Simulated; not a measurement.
## A series of single points on GaAs

System: GaAs (slab, 4 atoms in the cell).
Method: DFT PBE+D3(BJ), scalar-relativistic, plane waves, PAW, PAW set soft_1, no spin polarisation.

The 5 runs differ only in the geometry, by a shift of atoms along one path in a fixed cell. The shift s is measured from run 3: As4 moves along the Cartesian direction (1.00, 0.00, 0.00), and Ga3 with it in fixed proportion.

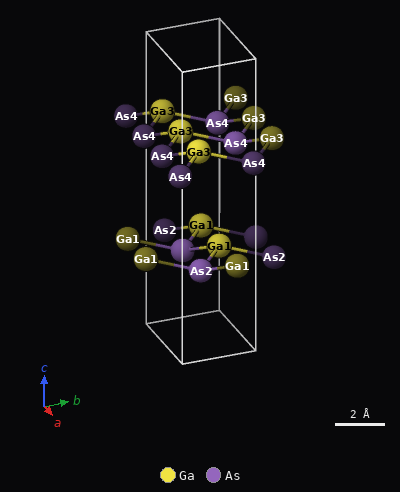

Figure 1. The structure of run 3 (ball-and-stick view of the 2 × 1 repeat of the cell, with the vacuum cut short, seen slightly off an axis; neighbours outside the cell are drawn fainter; atoms are numbered from 1 in the order of the input).

**Input of run 3**
```yaml
crystal:
  lattice:
    - [4.0241507803, 0.0, 0.0]
    - [-2.0120753902, 3.4850168044, 0.0]
    - [0.0, 0.0, 18.6752061101]
  atoms:
    - { symbol: Ga, position: [0.3333333333, 0.6666666667, 0.2724255371] }
    - { symbol: As, position: [0.6666666667, 0.3333333333, 0.240961196] }
    - { symbol: Ga, position: [0.0, 1.2222222222, 0.5309288718] }
    - { symbol: As, position: [0.3333333333, 0.8888888889, 0.4994645307] }
basis:
  ecutwfc: 420
kpoints:
  mp_grid: { grid: [9, 9, 1] }
hamiltonian:
  xc: pbe
  pseudopotentials: { kind: paw, paw: { folder: soft_1 } }
  dispersion: d3bj
scf:
  occupations: { method: gaussian, width: 0.05 }
output:
  forces: true
  eigenvalues: true
efield:
  axis: 3
  dipole_correction: true
  ramp_width: 0.04
```

Command:
```bash
dft run input.yaml --threads 1 --pin off --max-ram 3072MiB --backend cpu --events-out ev --progress --plain --runs-dir out
```

Run 4 differs from it as follows:
```diff
-    - { symbol: Ga, position: [0.0, 1.2222222222, 0.5309288718] }
-    - { symbol: As, position: [0.3333333333, 0.8888888889, 0.4994645307] }
+    - { symbol: Ga, position: [0.1111111111, 1.2222222222, 0.5309288718] }
+    - { symbol: As, position: [0.4444444444, 0.8888888889, 0.4994645307] }
```

**Results, with one run withheld**

```tsv
run	shift s of As4 (Å)	free energy per atom, from the lowest run given (meV)	gap on the mesh (eV)	force along the path (eV/Å)
1	−1.3414	1.96	0.54	0.002
2	−0.4471	0.71	0.46	0.007
3	0.0000	0.00	0.42	0.005
4	0.4471	?	?	?
5	1.7885	1.48	0.51	−0.006
```

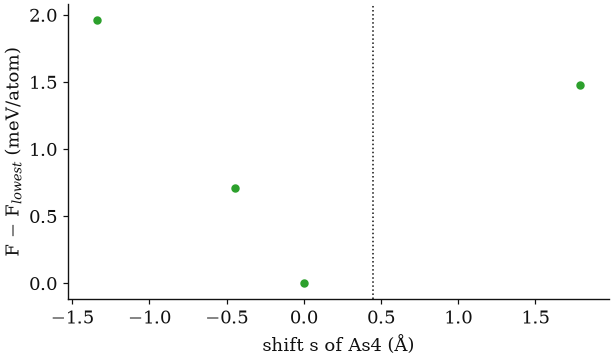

Figure 2. Free energy per atom of the runs given; the dotted line marks run 4.

Fit the runs given and predict run 4.

A quadratic polynomial in the coordinate, fitted to the 4 runs given, misses them by at most 0.20 meV per atom. With x = s − 0.0000, it reads F = 0.16565 − 0.47298 x + 0.67092 x² (meV per atom). At run 4 it gives 0.09 meV per atom, and the run itself gives −0.29. The slope of the fit gives a force −dF/ds of −0.001 eV/Å along the path (summed over the atoms that move), and the printed forces give 0.000 eV/Å. The fit has its minimum at s = 0.3525 Å. The gap on the mesh lies between 0.40 eV (run 4) and 0.54 eV (run 1); run 4 has 0.40 eV. These are gaps of this functional on this mesh, which can miss the band edges; they aren't the measured gap.

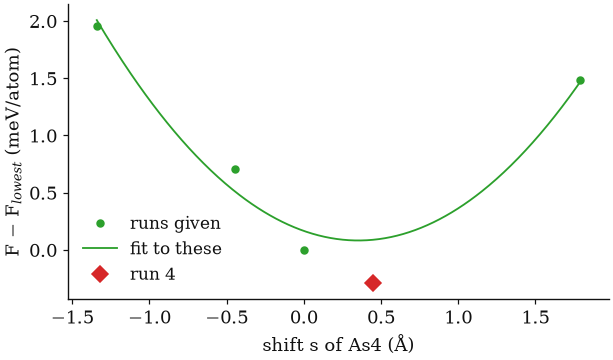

Figure 3. The fit and the withheld run.

**Output, shortened to warnings, some set-up lines, iterations and results (run 4)**
```
Basis set: ecut = 420 eV, 5151 PW (Γ), exchange–correlation on 54×54×250 points (8 copies of the dense FFT grid, shifted against one another)
Symmetry: 2 space group operations
k-points: 25 of 81 (time reversal used)
Initial density: superposition of atomic densities (neutral atoms: chi_scale 0, normalization atom)
[...]
SCF iter   1: F=—  HF=-17279.377932 eV  |F-HF|=—  |Δ(HF+E_count)|=         —  Δρ=2.33e-2  dr2=2.27e0  ethr=3.10e-3  p=0.000 e·Å  D=6.13e-6 V/Å  ΔV_dip=-0.00 eV  …
SCF iter   2: F=—  HF=-17278.918380 eV  |F-HF|=—  |Δ(HF+E_count)|=   4.60e-1  Δρ=1.16e-2  dr2=5.42e-1  ethr=3.10e-3  p=0.218 e·Å  D=1.50e-1 V/Å  ΔV_dip=-2.81 eV  …
SCF iter   3: F=—  HF=-17278.824174 eV  |F-HF|=—  |Δ(HF+E_count)|=   9.42e-2  Δρ=3.46e-3  dr2=5.64e-2  ethr=9.68e-4  p=0.130 e·Å  D=9.01e-2 V/Å  ΔV_dip=-1.68 eV  …
SCF iter   4: F=—  HF=-17278.824217 eV  |F-HF|=—  |Δ(HF+E_count)|=   4.24e-5  Δρ=2.16e-3  dr2=5.35e-2  ethr=1.01e-4  p=0.136 e·Å  D=9.37e-2 V/Å  ΔV_dip=-1.75 eV  …
SCF iter   5: F=—  HF=-17278.815805 eV  |F-HF|=—  |Δ(HF+E_count)|=   8.41e-3  Δρ=1.08e-3  dr2=3.60e-3  ethr=9.56e-5  p=0.128 e·Å  D=8.84e-2 V/Å  ΔV_dip=-1.65 eV  …
SCF iter   6: F=—  HF=-17278.814695 eV  |F-HF|=—  |Δ(HF+E_count)|=   1.11e-3  Δρ=3.81e-4  dr2=6.07e-4  ethr=6.42e-6  p=0.128 e·Å  D=8.84e-2 V/Å  ΔV_dip=-1.65 eV  …
SCF iter   7: F=—  HF=-17278.814541 eV  |F-HF|=—  |Δ(HF+E_count)|=   1.54e-4  Δρ=1.55e-4  dr2=4.89e-5  ethr=1.08e-6  p=0.126 e·Å  D=8.71e-2 V/Å  ΔV_dip=-1.63 eV  …
SCF iter   8: F=—  HF=-17278.814486 eV  |F-HF|=—  |Δ(HF+E_count)|=   5.47e-5  Δρ=1.96e-5  dr2=3.17e-6  ethr=8.74e-8  p=0.126 e·Å  D=8.69e-2 V/Å  ΔV_dip=-1.62 eV  …
SCF iter   9: F=—  HF=-17278.814486 eV  |F-HF|=—  |Δ(HF+E_count)|=   3.75e-7  Δρ=5.55e-6  dr2=1.11e-7  ethr=5.66e-9  p=0.125 e·Å  D=8.66e-2 V/Å  ΔV_dip=-1.62 eV  …
SCF iter  10: F=-17278.814486 eV  HF=-17278.814486 eV  |F-HF|=1.68e-9  |Δ(HF+E_count)|=   2.10e-8  Δρ=1.83e-6  dr2=1.05e-8  ethr=1.79e-10  p=0.125 e·Å  D=8.66e-2 V/Å  …
SCF 1 converged in 10 iterations: F = -17278.814486 eV  dr2 = 1.05e-8
SCF converged after 10 iterations
Free energy (F): -17278.814486 eV
Harris-Foulkes:  -17278.814486 eV  (|F-HF|=1.68e-9)
Internal energy: -17278.814486 eV  (E = F + TS)
E sigma→0 (E₀):  -17278.814486 eV
Fermi energy:    -0.234961 eV
Dipole field:    D = 0.086634 V/Å  (p = 0.125392 e·Å, saw-weighted, corrected)
Work function:   Φ+ = 3.7514 eV   Φ− = 5.3694 eV
Levels:          The Fermi level and band energies are counted from a zero that moves with the ramp; work functions are not
--- Per-component energies (eV) ---
  E_band       = -1094.107308
  E_kinetic    = 414.930745
  E_local      = -27742.999584  (includes V_loc(G=0)·N_el)
  E_nonlocal   = -975.795817
  E_hartree    = 14247.621908
  E_xc         = -265.411173
  E_vxc        = -256.271084  (∫ρ·V_xc dr)
  E_paw        = -8004.724955  (= ΣΔE_a)
  E_vpaw       = -1029.326883  (= ΣTr[D̂ρ^β])
  E_aug_tail   = -0.000424  (compensation charges beyond the density's cutoff)
  E_efield     = 0.005432  (sawtooth field / dipole correction)
  E_vefield    = 0.112676  (∫n·V_field dr)
  E_ewald      = 5048.222260
  E_disp       = -0.662876  (pairwise vdW)
  E_smearing   = -0.000000  (= −TS)
  E_closure    = 0.000000  (closes the sum)
  Σ components = -17278.814486   (vs F -17278.814486, Δ=0.00e0)
--- Forces (eV/Å), atoms counted from 1 ---
  atom   1  Ga    -0.00000000     0.00545493     0.09869462
  atom   2  As    -0.00000000     0.01615850     0.02982208
  atom   3  Ga    -0.00000000     0.01111061    -0.03200044
  atom   4  As     0.00000000    -0.03272343    -0.09651523
  max |Σ_I F_I| component: 1.03e-6 eV/Å
```

Timing: 5 timed runs behind this (PBE+D3(BJ) single point; inputs of 4 atoms) needed 18 to 33 s of wall time each (median 29 s), on one thread of Intel Xeon Platinum 8488C (Sapphire Rapids). The hosts were shared with other jobs. The program was a development build.
